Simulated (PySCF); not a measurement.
Input file:

```
{"job": {"kind": "epr", "basis": "pcH-1"}, "charge": -1, "multiplicity": 2}
C     -0.878736     1.362800    -0.758310
C     -0.874617     0.155052    -0.045280
Si     0.593697    -0.625441     0.723599
Si     2.483410    -0.031417    -0.410611
C     -2.190456    -0.375720     0.303902
F     -2.573020    -0.193171     1.648788
F     -2.323150    -1.745354     0.165799
H      0.048144     1.830696    -1.041911
H     -1.783990     1.747726    -1.204818
H      0.939243    -0.363484     2.185246
H      0.388274    -2.100246     0.823208
H      3.575139    -1.010220    -0.202243
H      2.424548     0.061335    -1.877556
H      3.182870     1.225149    -0.053061
H     -3.015771     0.070286    -0.278665
```

Launched as:

```sh
OMP_NUM_THREADS=1 python probes_run.py task.json out
```

Geometry: GFN2-xTB.

Theory: PySCF, UKS B3LYP, pcH-1 on C F H Si, non-relativistic, mean-field spin-orbit, GIAO.

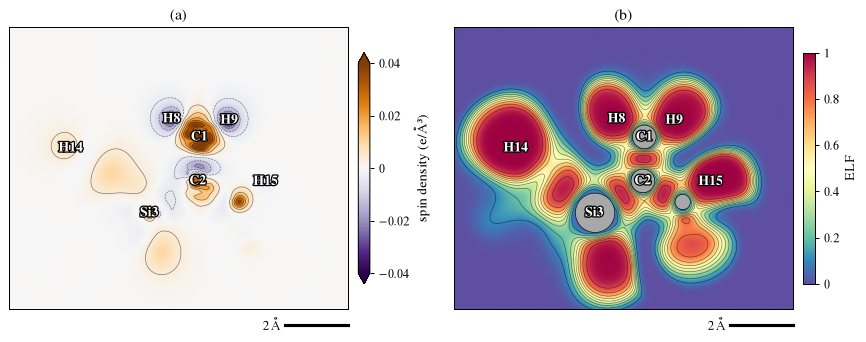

C3H8F2Si2 (SMILES [CH2-][C]([SiH2][SiH3])C(F)F) (charge −1, doublet). (a) spin density; (b) ELF on the plane of atoms C1, C2 and Si3. Grey discs cover the atomic cores in the ELF map.

Q: What do the fields say about this system?

A: Atoms in the plane: C, Si and H. C–C (1.40 Å): the ELF peaks at about 0.95 between the atoms (localised, covalent bonding). C–Si (1.83 Å): the ELF peaks at about 0.95 between the atoms; localised, covalent bonding. C–H (1.08 Å): the ELF climbs to about 1 towards the hydrogen, as it does in any bond to H: a covalent bond by its length. The ELF also peaks beside F7, away from the bonds: non-bonding electrons, paired or unpaired. The unpaired spin (1 electron) lies mostly on C1 (about 0.5), C2 (about 0.2) and Si3 (about 0.1), in electrons by Hirshfeld's partition.

Time and hardware: the PySCF run behind this (15 atoms in its input) took 80 s of wall time on one thread of Arm Neoverse V2, with a peak memory of 1 GiB. The host was shared with other jobs.
